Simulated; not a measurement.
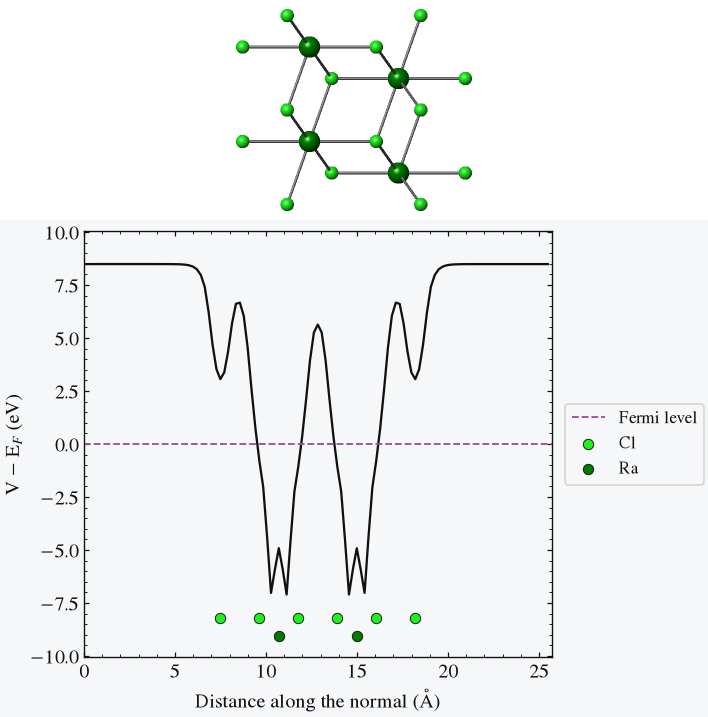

Plane-averaged electrostatic potential energy of an electron across the slab; circles at the bottom mark the heights of the atoms. The structure is drawn too.

System: a (111) slab cut from RaCl2 (Fm-3m), of composition RaCl3 (not the bulk's), ended by Cl planes, 8 atoms in the cell.

```cif
data_structure
_symmetry_space_group_name_H-M 'P 1'
_symmetry_Int_Tables_number 1
_cell_length_a 5.2409
_cell_length_b 5.2409
_cell_length_c 25.6979
_cell_angle_alpha 90.000
_cell_angle_beta 90.000
_cell_angle_gamma 120.000
_cell_volume 611.27
loop_
_atom_site_label
_atom_site_type_symbol
_atom_site_fract_x
_atom_site_fract_y
_atom_site_fract_z
_atom_site_occupancy
Cl1 Cl 0.66667 0.33333 0.29185 1
Cl2 Cl 0.00000 0.00000 0.37511 1
Ra1 Ra 0.66667 0.33333 0.41674 1
Cl3 Cl 0.33333 0.66667 0.45837 1
Cl4 Cl 0.66667 0.33333 0.54163 1
Ra2 Ra 0.33333 0.66667 0.58326 1
Cl5 Cl 0.00000 0.00000 0.62489 1
Cl6 Cl 0.33333 0.66667 0.70815 1
```

Level of theory: DFT PBEsol, scalar-relativistic, plane waves, PAW, no spin polarisation, 6×6×1 k mesh, 600 eV cutoff.

What is the work function?

The work function is 8.49 eV, the same on both faces. The two vacuum levels agree, so the slab has no net dipole along its normal.

How thick are slab and vacuum?

The outermost atoms are 10.7 Å apart, which leaves 15.0 Å of vacuum in a cell 25.7 Å high.

The atoms aren't at rest in this cell (largest force 0.4 eV/Å), so the relaxed material can differ. Spin-orbit coupling is left out, which matters for Ra.

Time and hardware: the PBEsol single point behind this (8 atoms in its input) took 26 s on 2 threads of Arm Neoverse V1, with a peak memory of 2 GiB. Launch command: `dft run input.yaml --threads 2 --pin off --max-ram 5632MiB --backend cpu --events-out ev --progress --plain --runs-dir out`. The host was shared, and the program was a development build.
